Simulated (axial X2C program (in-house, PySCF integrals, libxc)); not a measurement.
# Relativistic diatomic calculation, with input and output: AtV

- system: AtV, single determinant with Ω = 4.
- method: PBE0, two-component X2C with atomic mean-field Coulomb and Gaunt terms, At dyall-cv3z, V dyall-cv3z (cores contracted) (axial X2C program (in-house, PySCF integrals, libxc))

## Input file
```
{"zs": [85, 23], "q": 0, "bas": ["dyall-cv3z", "dyall-cv3z"], "levels": ["PBE0", "HF", "B97-3"], "cc": true, "r0": 2.81, "thr": -1.0, "nmax": 90, "npts": 10, "nst": 2, "ntry": 6}
```

The line is the task of a batch: nuclear charges, charge, bases, the levels to run, a first guess of the distance and further settings. This report covers PBE0 with spin-orbit coupling. The log is that of the reference distance 2.692 Å.

Hardware: 1 thread of Arm Neoverse V1, 24 GiB of memory available, shared host.

Launched within a batch (the task file carries these settings):
```bash
python <driver script> task.json out
```

## Output
```
two-component X2C + atomic mean field  PBE0
basis functions 264  fitting functions 1459  grid points 5804
iter        total energy     max residual
   1     -23833.092902485     1.48e+01
   2     -23833.580033167     2.03e-01
   3     -23833.581691584     4.53e-02
   4     -23833.582174771     4.72e-02
   5     -23833.582275851     7.91e-03
   6     -23833.582373264     1.74e-02
   7     -23833.582393861     4.63e-03
   8     -23833.582395530     5.78e-04
   9     -23833.582395700     6.05e-04
  10     -23833.582395721     6.19e-05
  11     -23833.582395722     4.67e-05
  12     -23833.582395723     1.82e-05
converged
one-electron -33281.03913644  Coulomb 9553.05466928  exact exchange -114.86681079  xc functional -351.83767857  nuclear repulsion 384.30217212  atomic mean-field constant -23.19561133
```

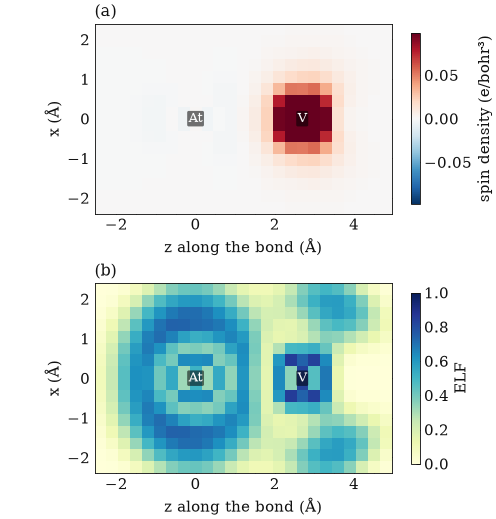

Figure 1. (a) spin density; (b) electron localisation function, in a plane that holds the axis, at 2.69 Å, on points 0.3 Å apart (one half computed, the other mirrored); the structure near the nuclei is finer than these points.

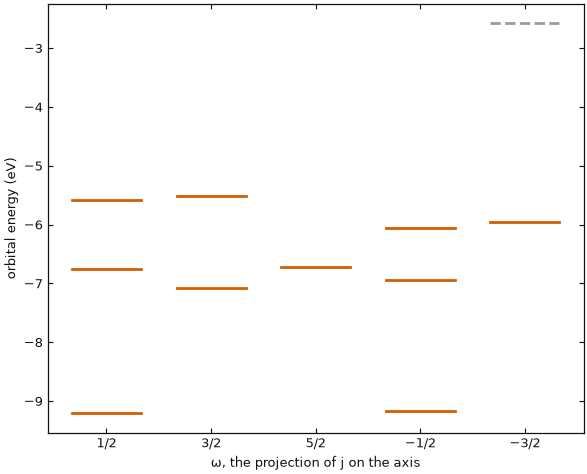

Figure 2. Orbital energies near the frontier at 2.69 Å, filled (solid) and empty (dashed). The highest filled spinor (3/2; 66 % At p, 22 % V d) lies at −5.51 eV, the lowest empty one (−3/2; 100 % V d) at −2.58 eV.

## What the run reported

```tsv
quantity	value
outcome	not converged in a step after the SCF shown
wall time	15 s
peak memory	0.9 GiB
```

## What went wrong

The SCF whose log is shown converged, but a later step did not. The run therefore gave no full result.
